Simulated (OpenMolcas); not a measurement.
# PH (SMILES [PH]), step by step

We compute the energy (UHF/6-31G*), then the energy (CASSCF(4,4)/6-31G*), then a single-point energy (CASPT2(4,4)/6-31G*), then a single-point energy (SC-NEVPT2(4,4)/6-31G*), then a single-point energy (MRCI(4,4)/6-31G*) of PH. 

The calculation is run with OpenMolcas 26.06.

1 further run of the same task is left out (set aside as unsound or not needed).

### 1 The system as given

PH: 2 atoms, total charge 0, spin state triplet. As SMILES, `[PH]`. The P1–H2 distance was set to 2.500 Å, away from the relaxed value.

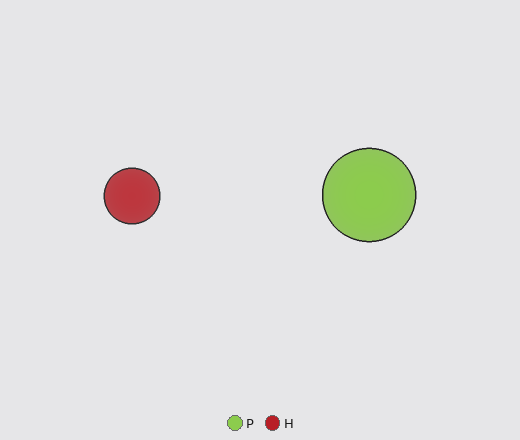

Viewed from a chosen angle; phosphorus green, hydrogen red.

### 2 The energy at UHF/6-31G(d) (spherical functions) (run 1)

File input.xyz:

```xyz
2

P      0.000000     0.000000    -1.085820
H      0.000000     0.000000     1.413680
```

File step1.input:

```
&GATEWAY
 BasLib=$CurrDir
 Coord=input.xyz
 Basis=6-31Gs
 Group=NoSym

&SEWARD

&SCF
 UHF
 Spin=3
 Scramble=0.25
 PrOrbitals=1 1
```

The basis set 6-31G* is read from a file made from the Basis Set Exchange's data (not shown).

The run is started by

```console
$ export MOLCAS_MEM=1860
$ pymolcas step1.input > step1.log
```

Output:

```text
--- Start Module: gateway ---
[...]
--- Stop Module: gateway /rc=_RC_ALL_IS_WELL_ ---
--- Start Module: seward ---
[...]
      Basis functions           20
--- Stop Module: seward /rc=_RC_ALL_IS_WELL_ ---
--- Start Module: scf ---
[...]
       Convergence after  26 Iterations
[...]
::    Total SCF energy                               -341.1617812201
[...]
      Total spin, S                                     1.2494550124
[...]
      Total electronic charge=   16.000000
      Total            charge=   -0.000000
[...]
      Dipole Moment (debye):
      Origin of the operator (angstrom)=    0.0000    0.0000   -1.0071
                   X= -7.2153E-07               Y=  3.3983E-07               Z= -2.7462E-01           Total=  2.7462E-01
      Quadrupole Moment (debye*angstrom):
[...]
--- Stop Module: scf /rc=_RC_ALL_IS_WELL_ ---
[...]
```

Run time: 2 s. Hardware: 1 thread of Arm Neoverse V1, shared host; peak memory 0.37 GiB.

### 3 A single-point energy at CASSCF(4,4)/6-31G(d) (spherical functions) (run 2)

input.xyz is that of step 2.

File step2.inp:

```
* HP CASSCF

&GATEWAY
 BASLIB=$CurrDir
 COORD=input.xyz
 BASIS=6-31Gs
 GROUP=NoSym

&SEWARD

&RASSCF
 FILEORB=$CurrDir/step1.UnaOrb
 SPIN=3
 NACTEL=4 0 0
 INACTIVE=6
 RAS2=4
 ORBLISTING=Nothing
```

The basis set 6-31G* is read from a file made from the Basis Set Exchange's data (not shown).

The run is started by

```console
$ export MOLCAS_MEM=1860
$ pymolcas step2.inp > step2.log
```

Output:

```text
--- Start Module: gateway ---
[...]
--- Stop Module: gateway /rc=_RC_ALL_IS_WELL_ ---
--- Start Module: seward ---
[...]
      Basis functions           20
--- Stop Module: seward /rc=_RC_ALL_IS_WELL_ ---
--- Start Module: rasscf ---
[...]
      Number of active orbitals                  4
[...]
      Spin quantum number                      1.0
[...]
      Active orbitals                            4
[...]
      Number of CSFs                            15
[...]
      Number of root(s) required                 1
[...]
      Convergence after  8 iterations
[...]
      printout of CI-coefficients larger than  0.05 for root  1
      energy=    -341.201021
      conf/sym  1111     Coeff  Weight
             1  2uu0  -0.85429 0.72980
             6  uduu  -0.24280 0.05895
             9  uudu   0.14018 0.01965
            10  uuud   0.19825 0.03930
            15  0uu2   0.39024 0.15229
      Natural orbitals and occupation numbers for root  1
      sym 1:   1.577515   1.000000   1.000000   0.422485
      ************************************************************************************************************************
      *                                                    Final results                                                     *
[...]
::    RASSCF root number  1 Total energy:   -341.20102079
[...]
      Total electronic charge=   16.000000
      Total            charge=   -0.000000
[...]
      Dipole Moment (debye):
      Origin of the operator (angstrom)=    0.0000    0.0000   -1.0071
                   X=  1.7249E-09               Y= -2.7581E-09               Z= -1.8757E-01           Total=  1.8757E-01
      Quadrupole Moment (debye*angstrom):
[...]
--- Stop Module: rasscf /rc=_RC_ALL_IS_WELL_ ---
[...]
```

Run time: 1.8 s. Hardware: 1 thread of Arm Neoverse V1, shared host; peak memory 0.37 GiB.

### 4 The energy at CASPT2(4,4)/6-31G(d) (spherical functions) (run 3)

input.xyz is that of step 3.

File step3.inp:

```
&GATEWAY
BasLib
$CurrDir
Coord
input.xyz
Basis
6-31Gs
Group
NoSym
&SEWARD
&RASSCF
FileOrb
$CurrDir/step2.RasOrb
Spin
3
Nactel
4 0 0
Inactive
6
Ras2
4
OrbListing
Nothing
&CASPT2
Imaginary
0.1
Frozen
5
```

The basis set 6-31G* is read from a file made from the Basis Set Exchange's data (not shown).

The run is started by

```console
$ export MOLCAS_MEM=1860
$ pymolcas step3.inp > step3.log
```

Output:

```text
--- Start Module: gateway ---
[...]
--- Stop Module: gateway /rc=_RC_ALL_IS_WELL_ ---
[...]
      Basis functions           20
[...]
--- Start Module: rasscf ---
[...]
      Number of active orbitals                  4
[...]
      Spin quantum number                      1.0
[...]
      Active orbitals                            4
[...]
      Number of CSFs                            15
[...]
      Number of root(s) required                 1
[...]
      Convergence after  4 iterations
[...]
      printout of CI-coefficients larger than  0.05 for root  1
      energy=    -341.201021
      conf/sym  1111     Coeff  Weight
             1  2uu0  -0.85429 0.72980
             6  uduu  -0.24280 0.05895
             9  uudu   0.14018 0.01965
            10  uuud   0.19825 0.03930
            15  0uu2   0.39024 0.15229
      Natural orbitals and occupation numbers for root  1
      sym 1:   1.577514   1.000000   1.000000   0.422486
      ************************************************************************************************************************
      *                                                    Final results                                                     *
[...]
::    RASSCF root number  1 Total energy:   -341.20102079
[...]
      Total electronic charge=   16.000000
      Total            charge=   -0.000000
[...]
      Dipole Moment (debye):
      Origin of the operator (angstrom)=    0.0000    0.0000   -1.0071
                   X=  4.4588E-10               Y= -7.0247E-10               Z= -1.8756E-01           Total=  1.8756E-01
      Quadrupole Moment (debye*angstrom):
[...]
--- Stop Module: rasscf /rc=_RC_ALL_IS_WELL_ ---
[...]
      E2 (Variational):          -0.0580936223
      Total energy:            -341.2591144110
[...]
      Reference weight:           0.97198
[...]
::    CASPT2 Root  1     Total energy:   -341.25911441
[...]
```

It took 1.8 s on 1 thread of Arm Neoverse V1, shared host; peak memory 0.37 GiB.

### 5 The energy at SC-NEVPT2(4,4)/6-31G(d) (spherical functions) (run 4)

input.xyz is that of step 4.

File step4.inp:

```
&GATEWAY
  BasLib=$CurrDir
  Coord=input.xyz
  Basis=6-31Gs
  Group=NoSym

&SEWARD

&RASSCF
  FileOrb=$CurrDir/step2.RasOrb
  Spin=3
  Nactel=4 0 0
  Inactive=6
  Ras2=4
  OrbListing=Nothing

&CASPT2
  SC-NEVPT2
  Frozen=5
```

The basis set 6-31G* is read from a file made from the Basis Set Exchange's data (not shown).

The run is started by

```console
$ export MOLCAS_MEM=1860
$ pymolcas step4.inp > step4.log
```

Output:

```text
--- Start Module: gateway ---
[...]
--- Stop Module: gateway /rc=_RC_ALL_IS_WELL_ ---
[...]
      Basis functions           20
[...]
--- Start Module: rasscf ---
[...]
      Number of active orbitals                  4
[...]
      Spin quantum number                      1.0
[...]
      Active orbitals                            4
[...]
      Number of CSFs                            15
[...]
      Number of root(s) required                 1
[...]
      Convergence after  4 iterations
[...]
      printout of CI-coefficients larger than  0.05 for root  1
      energy=    -341.201021
      conf/sym  1111     Coeff  Weight
             1  2uu0  -0.85429 0.72980
             6  uduu  -0.24280 0.05895
             9  uudu   0.14018 0.01965
            10  uuud   0.19825 0.03930
            15  0uu2   0.39024 0.15229
      Natural orbitals and occupation numbers for root  1
      sym 1:   1.577514   1.000000   1.000000   0.422486
      ************************************************************************************************************************
      *                                                    Final results                                                     *
[...]
::    RASSCF root number  1 Total energy:   -341.20102079
[...]
      Total electronic charge=   16.000000
      Total            charge=   -0.000000
[...]
      Dipole Moment (debye):
      Origin of the operator (angstrom)=    0.0000    0.0000   -1.0071
                   X=  4.4588E-10               Y= -7.0247E-10               Z= -1.8756E-01           Total=  1.8756E-01
      Quadrupole Moment (debye*angstrom):
[...]
      E2 (Variational):          -0.0587359182
[...]
      E2 (Variational):          -0.0587083792
      Total energy:            -341.2597291679
[...]
      Reference weight:           0.97117
[...]
::    SC-NEVPT2 Root  1     Total energy:   -341.25972917
[...]
```

Wall time 1.8 s (1 thread of Arm Neoverse V1, shared host); peak memory 0.37 GiB.

### 6 A single-point energy at MRCI(4,4)/6-31G(d) (spherical functions) (run 5)

input.xyz is that of step 5.

File step5.inp:

```
&GATEWAY
 BasLib=$CurrDir
 Coord=input.xyz
 Basis=6-31Gs
 Group=NoSym

&SEWARD

&RASSCF
 FileOrb=$CurrDir/step2.RasOrb
 Spin=3
 Nactel=4 0 0
 Inactive=6
 Ras2=4
 OrbListing=Nothing

&MOTRA
 LumOrb
 Frozen=5

&GUGA
 Electrons=6
 Spin=3
 Inactive=1
 Active=4
 CIAll=1

&MRCI
 SDCI
```

The basis set 6-31G* is read from a file made from the Basis Set Exchange's data (not shown).

The run is started by

```console
$ export MOLCAS_MEM=1860
$ pymolcas step5.inp > step5.log
```

Output:

```text
[...]
      Basis functions           20
[...]
      Number of active orbitals                  4
[...]
      Spin quantum number                      1.0
[...]
      Active orbitals                            4
[...]
      Number of CSFs                            15
[...]
      Number of root(s) required                 1
[...]
      Convergence after  4 iterations
[...]
      printout of CI-coefficients larger than  0.05 for root  1
      energy=    -341.201021
      conf/sym  1111     Coeff  Weight
             1  2uu0  -0.85429 0.72980
             6  uduu  -0.24280 0.05895
             9  uudu   0.14018 0.01965
            10  uuud   0.19825 0.03930
            15  0uu2   0.39024 0.15229
      Natural orbitals and occupation numbers for root  1
      sym 1:   1.577514   1.000000   1.000000   0.422486
      ************************************************************************************************************************
      *                                                    Final results                                                     *
[...]
::    RASSCF root number  1 Total energy:   -341.20102079
[...]
      Dipole Moment (debye):
      Origin of the operator (angstrom)=    0.0000    0.0000   -1.0071
                   X=  4.4588E-10               Y= -7.0247E-10               Z= -1.8756E-01           Total=  1.8756E-01
      Quadrupole Moment (debye*angstrom):
[...]
       (But an ACPF correction will be computed)
       USE THE DEFAULT ACPF G-VALUE GFAC=  0.33333333333333331
[...]
                      CI ENERGY:  -341.27419363
[...]
                ACPF CORRECTION:    -0.00224232
[...]
      Total electronic charge=   16.000000
      Total            charge=   -0.000000
[...]
     ACPF CORRECTION:     -0.00224232
[...]
  CI State   1     Total energy:   -341.27419363     QDav:     -0.00341582     QACPF:     -0.00224232
[...]
```

Wall time 2 s (1 thread of Arm Neoverse V1, shared host); peak memory 0.37 GiB.

### 7 Results

| quantity | value |
| --- | --- |
| run 1, UHF/6-31G*: total energy | -341.16178 Eh |
| run 1, UHF/6-31G*: dipole moment | 0.27 D |
| run 1, UHF/6-31G*: HOMO energy (highest over α and β) | -9.76 eV |
| run 1, UHF/6-31G*: LUMO energy (lowest over α and β) | 0.93 eV |
| run 1, UHF/6-31G*: ⟨S²⟩ | 2.811 |
| run 2, CASSCF(4,4)/6-31G*: total energy | -341.20102 Eh |
| run 2, CASSCF(4,4)/6-31G*: dipole moment (CASSCF density) | 0.19 D |
| run 3, CASPT2(4,4)/6-31G*: total energy | -341.25911 Eh |
| run 3, CASPT2(4,4)/6-31G*: dipole moment (CASSCF density) | 0.19 D |
| run 4, SC-NEVPT2(4,4)/6-31G*: total energy | -341.25973 Eh |
| run 4, SC-NEVPT2(4,4)/6-31G*: dipole moment (CASSCF density) | 0.19 D |
| run 5, MRCI(4,4)/6-31G*: total energy | -341.27419 Eh |
| run 5, MRCI(4,4)/6-31G*: dipole moment (CASSCF density) | 0.19 D |

What this shows: ⟨S²⟩ (run 1, UHF/6-31G*) is 2.81 where a pure triplet has 2.00: the reference is spin-contaminated. The run (run 1, UHF/6-31G*) may have ended on a state above the lowest.
